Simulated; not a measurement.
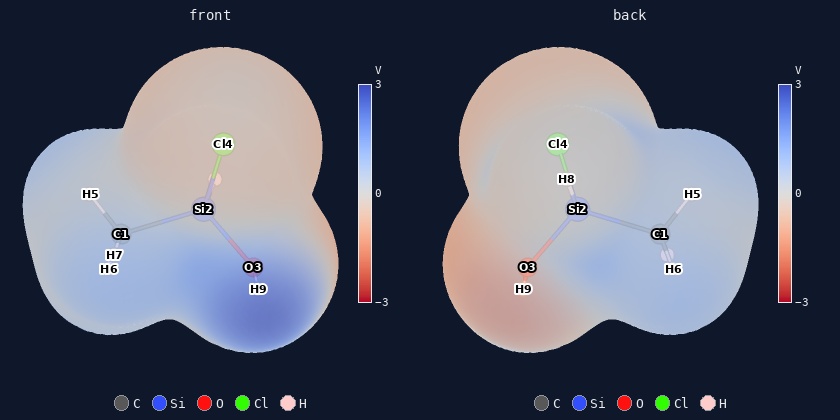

Figure 1: CH5ClOSi (SMILES C[SiH](O)Cl). The molecular electrostatic potential painted on the density surface at 0.001 e/bohr³, seen from the front and from behind; red is negative and blue positive.

Geometry: PBE0-D4/def2-TZVP.

Method: RKS PBE0-D4/def2-TZVPP.

The calculation's input:

```
crystal:
  periodic: [false, false, false]
  atoms:
    - {symbol: C, position_ang: [-0.641459, 0.901711, -0.409340]}
    - {symbol: Si, position_ang: [0.027384, -0.687839, 0.266065]}
    - {symbol: O, position_ang: [1.352546, -0.484889, 1.204595]}
    - {symbol: Cl, position_ang: [0.486826, -1.901393, -1.340958]}
    - {symbol: H, position_ang: [-1.541036, 0.716423, -1.000898]}
    - {symbol: H, position_ang: [-0.897052, 1.581224, 0.407780]}
    - {symbol: H, position_ang: [0.090576, 1.394225, -1.054070]}
    - {symbol: H, position_ang: [-0.945308, -1.408080, 1.111939]}
    - {symbol: H, position_ang: [2.156123, -0.157683, 0.797685]}
basis:
  gaussian: {orbitals: def2-TZVPP}
hamiltonian: {xc: pbe0, dispersion: d4}
output: {orbitals: {seedname: orbitals}}
```

Command:

```sh
dft run in.yaml --threads 2 --pin off --events-out ev --progress --plain --max-ram 32768MiB --backend cpu
```

Where is the surface potential most negative and most positive?

The most negative region (about −1.0 V) lies over O3, the most positive (about +2.2 V) over H9. O3 is a likely acceptor of a hydrogen bond.

Run time: a run of the PBE0-D4/def2-TZVPP single point behind this (9 atoms in its input) needed 4.2 s of wall time on 2 threads (processor not recorded). The program was a development build.
